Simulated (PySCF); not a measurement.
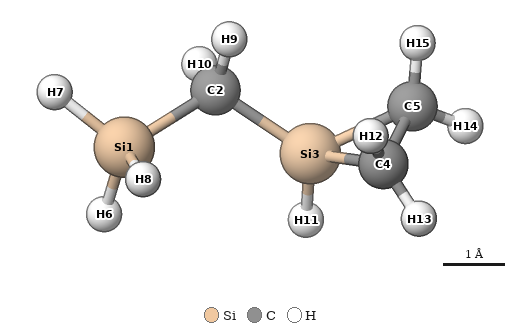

*The input geometry (ball-and-stick view, seen at a tilt; atoms are numbered from 1 in the order of the input).*

Excited-state calculation, with input and output: C₃H₁₀Si₂

C₃H₁₀Si₂, SMILES [SiH3]C[SiH]1CC1, computed with TDDFT PBE0/def2-SVPD, vertical, gas phase, core orbitals frozen in the response (PySCF 2.14.0).

Some settings of this run were made unusual or wrong on purpose. The geometry comes from this level: GFN2-xTB.

Input
```
{"job": {"kind": "uv", "xc": "PBE0", "basis": "def2-SVPD", "nstates": 12, "ntriplets": 5, "tda": false, "grid": 0, "scf": {"max_cycle": 79}}, "charge": 0, "multiplicity": 1}
Si    -2.307007    -0.612909     0.871063
C     -1.210301     0.320564    -0.368746
Si     0.513867    -0.418162    -0.623694
C      1.926824     0.119903     0.496027
C      1.976432     0.732295    -0.917577
H     -2.486827    -1.992768     0.413967
H     -3.619505     0.036523     0.953135
H     -1.676536    -0.610596     2.191269
H     -1.103517     1.355145    -0.043574
H     -1.719976     0.354785    -1.331651
H      0.570090    -1.754563    -1.200512
H      1.755506     0.817962     1.303757
H      2.730236    -0.561840     0.735101
H      2.808555     0.418231    -1.531099
H      1.837749     1.803419    -0.969380
```

The first line tells a small driver script what to run in PySCF; the rest is the geometry in Å.

Run as:
```bash
OMP_NUM_THREADS=1 python <driver script> task.json out
```

Log
```
final grid: 12712 points
cycle   1  E = -698.4858601770  dE =  1.951e-01  |g| = 4.495e-01  |ddm| = 4.604e+00
cycle   2  E = -698.4427019318  dE =  4.316e-02  |g| = 5.871e-01  |ddm| = 1.266e+00
cycle   3  E = -698.5418266887  dE = -9.912e-02  |g| = 4.947e-02  |ddm| = 7.207e-01
cycle   4  E = -698.5423628738  dE = -5.362e-04  |g| = 2.797e-02  |ddm| = 9.805e-02
cycle   5  E = -698.5425748768  dE = -2.120e-04  |g| = 5.159e-03  |ddm| = 3.644e-02
cycle   6  E = -698.5425834472  dE = -8.570e-06  |g| = 8.801e-04  |ddm| = 9.528e-03
cycle   7  E = -698.5425836945  dE = -2.474e-07  |g| = 1.107e-04  |ddm| = 1.928e-03
cycle   8  E = -698.5425836983  dE = -3.805e-09  |g| = 2.962e-05  |ddm| = 3.214e-04
cycle   9  E = -698.5425836986  dE = -2.400e-10  |g| = 1.291e-05  |ddm| = 6.727e-05
converged SCF energy = -698.5425836986

Static polarisability (au): isotropic 91.044, principal 78.586 80.946 113.599

Singlet excitations
state   eV       nm        f      main configurations
  1   5.9397    208.7   0.00488   H->L 0.69, H->L+1 0.29
  2   6.1776    200.7   0.20806   H->L+1 0.67, H->L 0.27
  3   6.3952    193.9   0.01111   H->L+3 0.93
  4   6.6966    185.1   0.01341   H->L+2 0.56, H->L+4 0.38
  5   6.8003    182.3   0.00375   H->L+4 0.56, H->L+2 0.34
  6   7.0397    176.1   0.01839   H->L+5 0.76, H->L+6 0.09
  7   7.2371    171.3   0.00049   H->L+6 0.27, H->L+7 0.25, H-1->L 0.22
  8   7.3096    169.6   0.01063   H->L+6 0.55, H-1->L 0.19, H->L+5 0.10
  9   7.3756    168.1   0.00030   H->L+7 0.38, H-1->L 0.26, H->L+8 0.18
 10   7.5235    164.8   0.06166   H-1->L+1 0.69, H-1->L 0.15
 11   7.5796    163.6   0.01184   H->L+8 0.64, H-1->L 0.12, H->L+7 0.11
 12   7.8477    158.0   0.00192   H->L+9 0.82, H-1->L+3 0.10

Triplet excitations (Tamm-Dancoff, eV): 4.9355 5.7406 6.1759 6.2573 6.5867
```

What the run reported

- outcome: converged
- total energy: −698.542584 hartree
- HOMO: −6.62 eV
- LUMO: 0.30 eV
- dipole moment: 0.69 D
- mean polarisability: 91.04 a.u.
- lowest singlet excitation: 5.94 eV
- hardware: 1 CPU thread, shared host
- wall time: 53 s
- peak memory: 0.8 GiB

What went wrong

Some settings of this run were drawn to be unusual or wrong; see grid = 0. It converged; results that depend on the unusual settings are not reference values.

Hardware used: one thread of Intel Xeon at 2.5 GHz. The machine was shared with other jobs.
